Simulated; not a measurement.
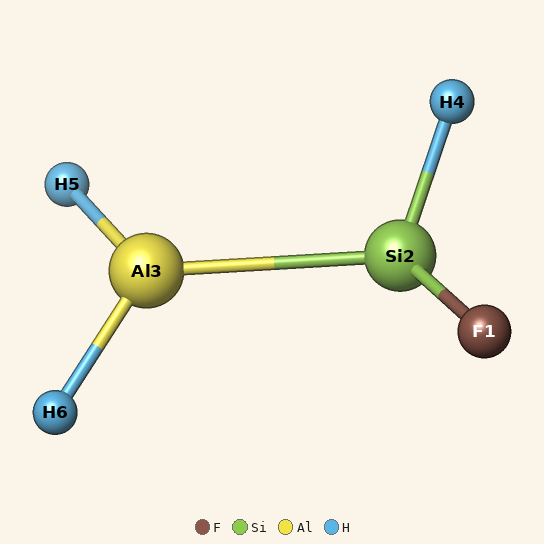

The atoms are numbered. Charge −1, singlet. The geometry was computed by an optimisation with PBE0-D4/def2-TZVPD. No frequency run is at hand to confirm it as a minimum.

Which atoms are bonded, and how long are the bonds?

| bond | length (Å) |
| --- | --- |
| F1–Si2 | 1.665 |
| Si2–Al3 | 2.368 |
| Si2–H4 | 1.518 |
| Al3–H5 | 1.627 |
| Al3–H6 | 1.627 |

Cost: the PBE0-D4/def2-TZVPD relaxation behind this (6 atoms in its input) needed 38 s of wall time on 2 threads of Arm Neoverse V1. The host was shared, and the program was a development build.
